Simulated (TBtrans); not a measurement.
# Nine atomic layers of ZnSe(001), Se-terminated, between Ag(100) leads: one junction, two ways to compute it

The conductance of nine atomic layers of ZnSe(001), Se-terminated, between Ag(100) leads, counted for one cell of the surface net, at zero bias, for electrons of each energy, on one geometry (PBE, SIESTA), by DZP basis; SZP basis. SZ, SZP and DZP are atomic-orbital bases of growing size. To fit on one net, parts of the stack are strained in the plane by up to 2.2 %. Both spins are treated alike.

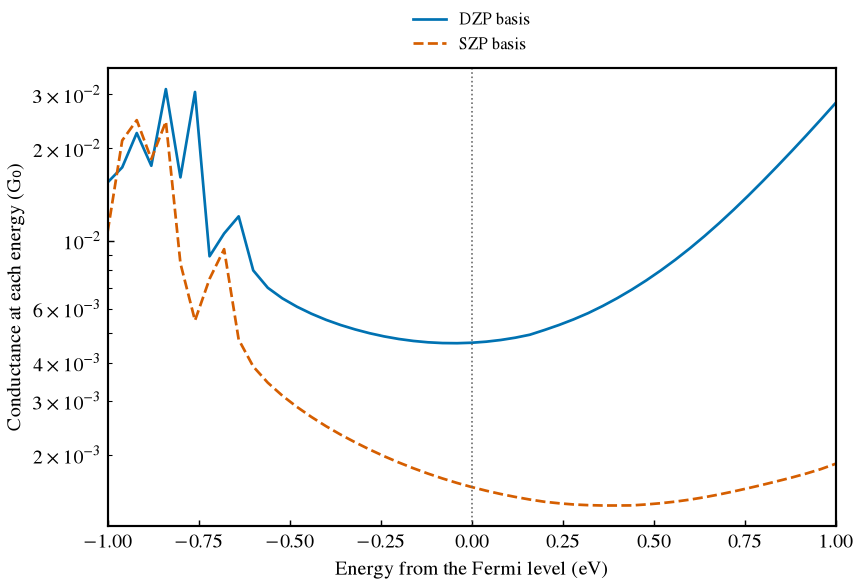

| run | conductance at the Fermi level (G₀ = 2e²/h) |
| --- | --- |
| DZP basis | 0.00464 |
| SZP basis | 0.00157 |

At the Fermi level the largest conductance, 0.00464 G₀ (DZP basis), is 3.0 times the smallest, 0.00157 G₀ (SZP basis). Elsewhere in the window they part by up to a factor of 15. Peaks and dips narrower than the step between energies can be missed or misdrawn. PBE makes the gap of a semiconductor too small, which as a rule lets too much through.

Measured cost of this study's runs, whether or not they are used above (TBtrans, transmission, PBE, Zn4Ag26Se5, 35 atoms, k-mesh 6×6×2, transverse mesh 12×12), all on 4 MPI ranks of Arm Neoverse V1, shared host:

| basis | wall time |
| --- | --- |
| DZP | 6.2 min |
| SZP | 2.1 min |

Each time is that of one step. Some steps read the files of earlier runs, which need not all be listed here.
